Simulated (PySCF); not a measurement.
# C5H7FO+ (doublet): open-shell or spin-flip excitations

Wanted: open-shell or spin-flip excitations for C5H7FO+ (doublet) (`FC/C=C/[C@@H]1CO1`).

Computed with PySCF 2.14.0 and routines of our own; the level stands in each step. Atoms count from 0.

### 1 The system as given

14 atoms, charge 1, multiplicity 2; geometry from: GFN2-xTB.

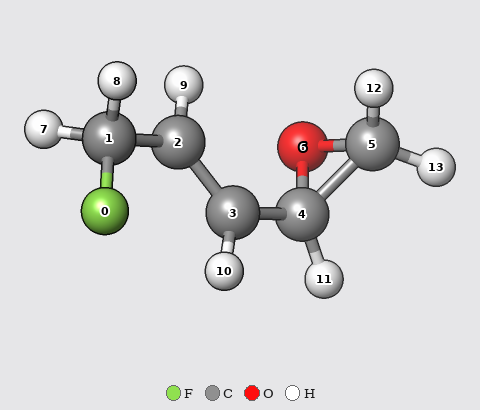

The starting geometry (fluorine green, carbon grey, oxygen red, hydrogen white).

### 2 Open-shell or spin-flip excitations: unrestricted TDA CAM-B3LYP/def2-SVPD

The job: settings as JSON, then the geometry in Å.

```
{"job": {"kind": "uabs", "xc": "CAM-B3LYP", "basis": "def2-SVPD", "nstates": 10, "tda": true}, "charge": 1, "multiplicity": 2}
F      2.639526     1.157121    -0.447063
C      2.317736     0.175331     0.422096
C      0.922697    -0.253758     0.337971
C      0.020982     0.269365    -0.546148
C     -1.364095    -0.145392    -0.594275
C     -2.263219    -0.105513     0.623761
O     -1.718648    -1.266040     0.148791
H      2.999558    -0.678306     0.232328
H      2.580246     0.525060     1.439086
H      0.625588    -1.040545     1.021949
H      0.339848     1.012739    -1.267752
H     -1.886522     0.014609    -1.536401
H     -1.906730     0.228732     1.594661
H     -3.307646     0.106121     0.404467
```

Method: unrestricted TDA CAM-B3LYP/def2-SVPD, vertical, gas phase, core orbitals frozen in the response.

Run with:

```
> OMP_NUM_THREADS=1 python excited_run.py task.json out
```

The driver reads the jobs from task.json and runs them one after another.

The log of the run:

```text
coarse grid: 11944 points
cycle   1  E = -368.7984590496  dE =  1.611e+00  |g| = 5.223e-01  |ddm| = 4.057e+00
cycle   2  E = -368.7140997801  dE =  8.436e-02  |g| = 7.457e-01  |ddm| = 1.627e+00
cycle   3  E = -368.9142550797  dE = -2.002e-01  |g| = 8.865e-02  |ddm| = 9.321e-01
cycle   4  E = -368.9169741419  dE = -2.719e-03  |g| = 3.832e-02  |ddm| = 1.719e-01
cycle   5  E = -368.9176364740  dE = -6.623e-04  |g| = 1.282e-02  |ddm| = 6.092e-02
cycle   6  E = -368.9177250504  dE = -8.858e-05  |g| = 3.708e-03  |ddm| = 2.295e-02
cycle   7  E = -368.9177474933  dE = -2.244e-05  |g| = 1.878e-03  |ddm| = 1.334e-02
cycle   8  E = -368.9177558613  dE = -8.368e-06  |g| = 1.177e-03  |ddm| = 8.889e-03
final grid: 116456 points
cycle   9  E = -368.9869456506  dE = -3.790e-05  |g| = 2.366e-03  |ddm| = 5.692e-02
cycle  10  E = -368.9869461858  dE = -5.352e-07  |g| = 2.487e-03  |ddm| = 8.697e-03
cycle  11  E = -368.9869485945  dE = -2.409e-06  |g| = 3.668e-04  |ddm| = 3.452e-03
cycle  12  E = -368.9869487211  dE = -1.266e-07  |g| = 1.913e-04  |ddm| = 8.435e-04
cycle  13  E = -368.9869487986  dE = -7.744e-08  |g| = 1.281e-04  |ddm| = 6.616e-04
cycle  14  E = -368.9869488311  dE = -3.251e-08  |g| = 6.013e-05  |ddm| = 4.357e-04
cycle  15  E = -368.9869488600  dE = -2.889e-08  |g| = 3.416e-05  |ddm| = 6.651e-04
cycle  16  E = -368.9869488631  dE = -3.127e-09  |g| = 1.904e-05  |ddm| = 1.778e-04
cycle  17  E = -368.9869488643  dE = -1.223e-09  |g| = 9.080e-06  |ddm| = 1.191e-04
cycle  18  E = -368.9869488647  dE = -3.843e-10  |g| = 4.713e-06  |ddm| = 7.036e-05
converged SCF energy = -368.9869488647

Static polarisability (au): isotropic 75.132, principal 44.192 53.954 127.248

<S^2> of the reference = 0.7577 (exact 0.7500)

Excitations
state   eV       nm        f      <S^2>   main configurations
  1   1.7814    696.0   0.02063   0.784   Hb->Lb 0.83, H-1b->Lb 0.14
  2   2.9460    420.9   0.15466   0.790   H-1b->Lb 0.73, Hb->Lb 0.13
  3   3.3443    370.7   0.01152   0.779   H-3b->Lb 0.78, H-2b->Lb 0.08
  4   3.7079    334.4   0.00664   0.787   H-2b->Lb 0.78, H-3b->Lb 0.11
  5   4.1932    295.7   0.00090   0.778   H-5b->Lb 0.63, H-4b->Lb 0.30
  6   4.5924    270.0   0.00199   0.794   H-4b->Lb 0.60, H-5b->Lb 0.32
  7   5.2635    235.6   0.25812   0.853   Ha->La 0.83
  8   5.7190    216.8   0.00682   0.804   H-6b->Lb 0.91
  9   6.1322    202.2   0.00198   2.192   H-1a->La 0.84
 10   6.7515    183.6   0.00734   1.031   H-7b->Lb 0.62, H-9b->Lb 0.13
```

Wall time 71 s (1 thread of Arm Neoverse V2, shared host); peak memory 0.78 GiB.

From this job:

```tsv
quantity	value
⟨S²⟩	0.758
```

Löwdin spin populations:

F0 0.00; C1 0.05; C2 0.33; C3 0.22; C4 0.06; C5 0.13; O6 0.11; H7 0.03; H8 0.03; H9 0.01; H10 0.01; H11 0.01; H12 0.00; H13 0.02

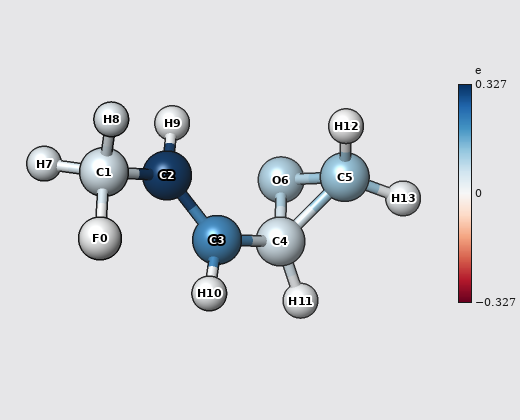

Löwdin spin populations, as colours on the atoms.

With diffuse functions Löwdin's scheme smears the spin, so small populations can have the wrong sign.

The fields below are evaluated on a grid from the run's orbitals.

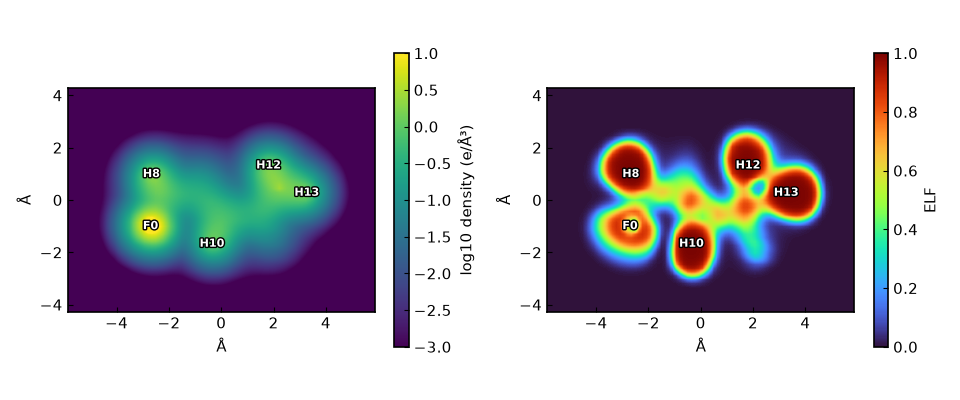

Density (left) and ELF (right) in a plane through or near 5 of the atoms.

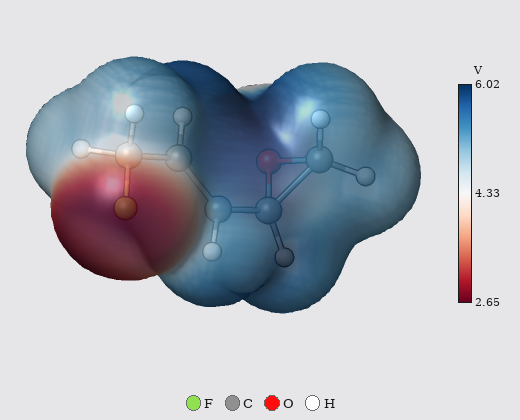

The potential that a unit positive charge feels on the 0.002 e/bohr³ surface, from 2.65 V near F0 to 6.02 V near H9.

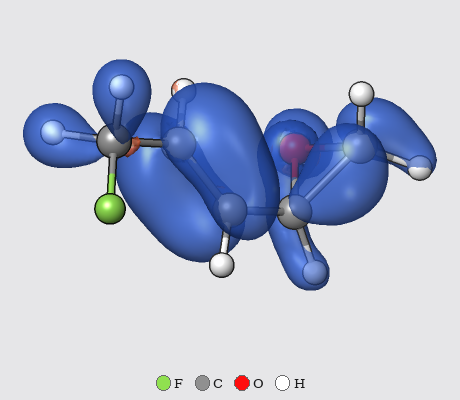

Spin density at ±0.02 e/Å³ (alpha excess blue, beta excess red).

### 3 Open-shell or spin-flip excitations: unrestricted TDA CAM-B3LYP/def2-SVPD in water

The job, as its differences from that of step 2:

```diff
@@ -1,2 +1,2 @@
-{"job": {"kind": "uabs", "xc": "CAM-B3LYP", "basis": "def2-SVPD", "nstates": 10, "tda": true}, "charge": 1, "multiplicity": 2}
+{"job": {"kind": "uabs", "xc": "CAM-B3LYP", "basis": "def2-SVPD", "nstates": 10, "tda": true, "solvent": "water", "pol": false}, "charge": 1, "multiplicity": 2}
 F      2.639526     1.157121    -0.447063
```

With the program's defaults for keys left out, this is: unrestricted TDA CAM-B3LYP/def2-SVPD, vertical, IEF-PCM water (non-equilibrium linear response), core orbitals frozen in the response.

The log of the run:

```text
coarse grid: 11944 points
cycle   1  E = -368.9081642411  dE =  1.502e+00  |g| = 4.966e-01  |ddm| = 4.061e+00
cycle   2  E = -368.8674630271  dE =  4.070e-02  |g| = 6.412e-01  |ddm| = 1.462e+00
cycle   3  E = -369.0117724126  dE = -1.443e-01  |g| = 6.725e-02  |ddm| = 7.682e-01
cycle   4  E = -369.0134187480  dE = -1.646e-03  |g| = 2.699e-02  |ddm| = 1.382e-01
cycle   5  E = -369.0138183798  dE = -3.996e-04  |g| = 1.122e-02  |ddm| = 5.016e-02
cycle   6  E = -369.0138957166  dE = -7.734e-05  |g| = 3.447e-03  |ddm| = 2.077e-02
cycle   7  E = -369.0139238628  dE = -2.815e-05  |g| = 1.881e-03  |ddm| = 1.516e-02
cycle   8  E = -369.0139344593  dE = -1.060e-05  |g| = 1.223e-03  |ddm| = 1.079e-02
cycle   9  E = -369.0139372391  dE = -2.780e-06  |g| = 4.266e-04  |ddm| = 6.015e-03
final grid: 116456 points
cycle  10  E = -369.0830729407  dE = -3.783e-05  |g| = 2.375e-03  |ddm| = 5.601e-02
cycle  11  E = -369.0830735111  dE = -5.704e-07  |g| = 2.457e-03  |ddm| = 8.517e-03
cycle  12  E = -369.0830756821  dE = -2.171e-06  |g| = 3.832e-04  |ddm| = 2.898e-03
cycle  13  E = -369.0830757754  dE = -9.331e-08  |g| = 1.376e-04  |ddm| = 6.673e-04
cycle  14  E = -369.0830758243  dE = -4.890e-08  |g| = 9.477e-05  |ddm| = 5.449e-04
cycle  15  E = -369.0830758413  dE = -1.699e-08  |g| = 5.296e-05  |ddm| = 2.653e-04
cycle  16  E = -369.0830758662  dE = -2.496e-08  |g| = 2.492e-05  |ddm| = 6.712e-04
cycle  17  E = -369.0830758688  dE = -2.578e-09  |g| = 1.364e-05  |ddm| = 2.200e-04
cycle  18  E = -369.0830758692  dE = -3.988e-10  |g| = 4.051e-06  |ddm| = 9.125e-05
converged SCF energy = -369.0830758692

<S^2> of the reference = 0.7564 (exact 0.7500)

Excitations
state   eV       nm        f      <S^2>   main configurations
  1   1.9607    632.3   0.02460   0.785   Hb->Lb 0.88, H-1b->Lb 0.09
  2   2.9960    413.8   0.16076   0.797   H-1b->Lb 0.83, Hb->Lb 0.09
  3   3.5502    349.2   0.00827   0.779   H-3b->Lb 0.81
  4   4.0185    308.5   0.02264   0.787   H-2b->Lb 0.91
  5   4.2060    294.8   0.00215   0.776   H-5b->Lb 0.85
  6   4.7010    263.7   0.00119   0.801   H-4b->Lb 0.86
  7   5.2637    235.5   0.28128   0.797   Ha->La 0.87
  8   5.8385    212.4   0.00521   0.807   H-6b->Lb 0.90
  9   6.2259    199.1   0.00601   2.116   H-1a->La 0.87
 10   6.9307    178.9   0.04358   2.056   Hb->L+1b 0.40, H-2a->La 0.21, H-1b->L+1b 0.09
```

Wall time 51 s (1 thread of Arm Neoverse V2, shared host); peak memory 0.86 GiB.

Key values:

```tsv
quantity	value
⟨S²⟩	0.756
```

### 4 Open-shell or spin-flip excitations: unrestricted TDA TPSSh/def2-SVPD

The job, as its differences from that of step 3:

```diff
@@ -1,2 +1,2 @@
-{"job": {"kind": "uabs", "xc": "CAM-B3LYP", "basis": "def2-SVPD", "nstates": 10, "tda": true, "solvent": "water", "pol": false}, "charge": 1, "multiplicity": 2}
+{"job": {"kind": "uabs", "xc": "TPSSh", "basis": "def2-SVPD", "nstates": 2, "tda": true}, "charge": 1, "multiplicity": 2}
 F      2.639526     1.157121    -0.447063
```

Method: unrestricted TDA TPSSh/def2-SVPD, vertical, gas phase, core orbitals frozen in the response.

The log of the run:

```text
coarse grid: 53688 points
cycle   1  E = -369.0995815425  dE =  1.244e+00  |g| = 4.501e-01  |ddm| = 3.924e+00
cycle   2  E = -368.5828281012  dE =  5.168e-01  |g| = 1.141e+00  |ddm| = 2.022e+00
cycle   3  E = -369.1410828066  dE = -5.583e-01  |g| = 2.642e-01  |ddm| = 1.693e+00
cycle   4  E = -369.1750213697  dE = -3.394e-02  |g| = 6.392e-02  |ddm| = 4.867e-01
cycle   5  E = -369.1764242241  dE = -1.403e-03  |g| = 2.490e-02  |ddm| = 1.268e-01
cycle   6  E = -369.1766987060  dE = -2.745e-04  |g| = 1.239e-02  |ddm| = 6.881e-02
cycle   7  E = -369.1767859467  dE = -8.724e-05  |g| = 3.378e-03  |ddm| = 2.726e-02
cycle   8  E = -369.1767965089  dE = -1.056e-05  |g| = 1.606e-03  |ddm| = 1.348e-02
cycle   9  E = -369.1767987574  dE = -2.248e-06  |g| = 6.492e-04  |ddm| = 4.672e-03
final grid: 116456 points
cycle  10  E = -369.1769521666  dE =  6.340e-08  |g| = 1.142e-03  |ddm| = 9.529e-03
cycle  11  E = -369.1769496518  dE =  2.515e-06  |g| = 2.718e-03  |ddm| = 5.170e-03
cycle  12  E = -369.1769527132  dE = -3.061e-06  |g| = 3.292e-04  |ddm| = 3.815e-03
cycle  13  E = -369.1769527727  dE = -5.956e-08  |g| = 9.203e-05  |ddm| = 6.589e-04
cycle  14  E = -369.1769527803  dE = -7.553e-09  |g| = 6.869e-05  |ddm| = 3.091e-04
cycle  15  E = -369.1769527842  dE = -3.959e-09  |g| = 1.727e-05  |ddm| = 2.563e-04
cycle  16  E = -369.1769527844  dE = -1.933e-10  |g| = 4.057e-06  |ddm| = 5.072e-05
converged SCF energy = -369.1769527844

Static polarisability (au): isotropic 76.696, principal 44.553 54.228 131.308

<S^2> of the reference = 0.7541 (exact 0.7500)

Excitations
state   eV       nm        f      <S^2>   main configurations
  1   1.5245    813.3   0.01753   0.761   Hb->Lb 0.87
  2   2.5048    495.0   0.02318   0.758   H-2b->Lb 0.71, H-1b->Lb 0.23
```

It took 86 s on 1 thread of Arm Neoverse V2, shared host; peak memory 0.83 GiB.

In short:

```tsv
quantity	value
⟨S²⟩	0.754
```

### 5 Results

```
                                                                                                     quantity                        value
         lowest and brightest state of nearly pure spin, of 10 (step 2, unrestricted TDA CAM-B3LYP/def2-SVPD)  1.78 eV; 5.26 eV, f = 0.258
lowest and brightest state of nearly pure spin, of 10 (step 3, unrestricted TDA CAM-B3LYP/def2-SVPD in water)  1.96 eV; 5.26 eV, f = 0.281
              lowest and brightest state of nearly pure spin, of 2 (step 4, unrestricted TDA TPSSh/def2-SVPD)  1.52 eV; 2.50 eV, f = 0.023
```

What this shows: States whose ⟨S²⟩ lies well above the reference's are mixtures of spin states, an artefact of the unrestricted response, and are left out of the summary. The lowest state of nearly pure spin runs from 1.52 to 1.96 eV over the runs.
